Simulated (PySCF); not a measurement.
C3H12NSi2 (doublet)

Input file:

```
{"job": {"kind": "epr", "basis": "pcH-1"}, "charge": 0, "multiplicity": 2}
C      2.210272    -0.433438     0.593381
C      0.949093    -1.095555     0.059234
Si    -0.523979     0.114406    -0.075611
C     -2.094978    -0.797376    -0.646467
N     -0.886118     0.532505     1.576513
Si    -0.021315     1.736812    -1.614245
H      3.039953    -1.138613     0.630287
H      2.503778     0.402584    -0.039053
H      2.046787    -0.055025     1.600225
H      0.685151    -1.930025     0.709515
H      1.164608    -1.520950    -0.921777
H     -1.952410    -1.266503    -1.613997
H     -2.385911    -1.569110     0.058338
H     -2.926003    -0.105414    -0.738869
H     -1.765784     0.974741     1.791911
H     -0.160805     0.917584     2.160479
H     -1.063846     2.661507    -2.074449
H      1.172746     2.578188    -1.467071
```

Launched as:

```sh
OMP_NUM_THREADS=1 python probes_run.py task.json out
```

Geometry: GFN2-xTB.

Method: UKS B3LYP, pcH-1 on C H N Si, non-relativistic, mean-field spin-orbit, GIAO in PySCF 2.14.0, density-fitted response routines.

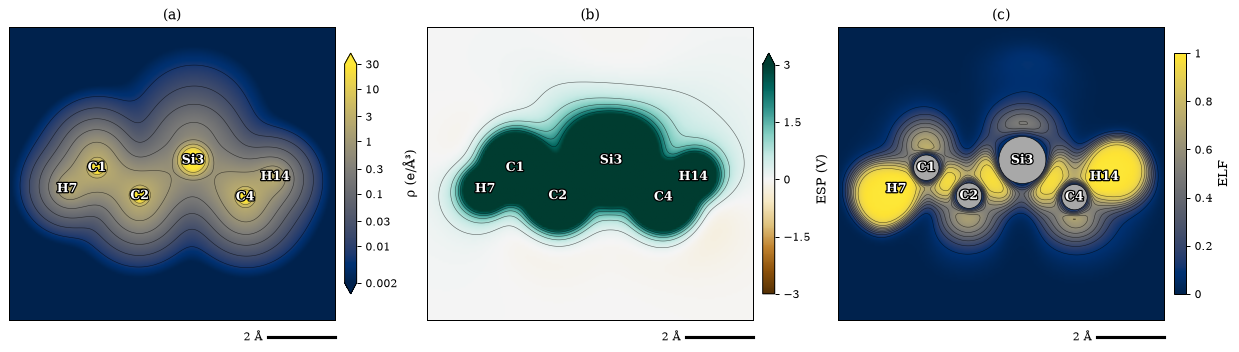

Figure 1. (a) total electron density; (b) molecular electrostatic potential; (c) electron localisation function on the plane of atoms C2, Si3 and C4. Grey discs cover the atomic cores in the ELF map.

> Interpret the plot.

Atoms in the plane: C, Si and H.
C–C (1.52 Å): ρ is about 1.6 e/Å³ halfway; the ELF peaks at about 0.95 between the atoms, as expected for a shared electron pair.
C–Si (1.90 Å): ρ at the midpoint is about 0.92 e/Å³; the ELF peaks at about 0.95 between the atoms (a shared electron pair).
C–H (1.09 Å): ρ at the midpoint is about 2 e/Å³; the ELF climbs to about 1 towards the hydrogen, as it does in any bond to H: a covalent bond by its length.
The potential has no marked negative region in this plane.

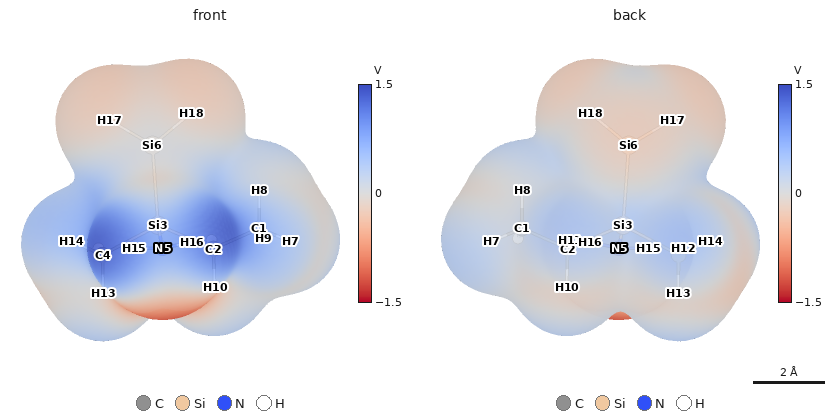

Figure 2. The molecular electrostatic potential painted on the density surface at 0.001 e/bohr³, seen from the front and from behind; the colour scale runs from red (negative) to blue (positive).

> Which sites attract a positive test charge, and which a negative one?

A positive charge is drawn to the negative regions and a negative charge to the positive ones. The most negative region (about −1.1 V) lies over N5, the most positive (about +1.3 V) over H15 and H16. N5 is a likely acceptor of a hydrogen bond.

The PySCF run behind this (18 atoms in its input) took 79 s of wall time on one thread of Arm Neoverse V2, with a peak memory of 0.98 GiB. The host was shared with other jobs, which can slow a run.
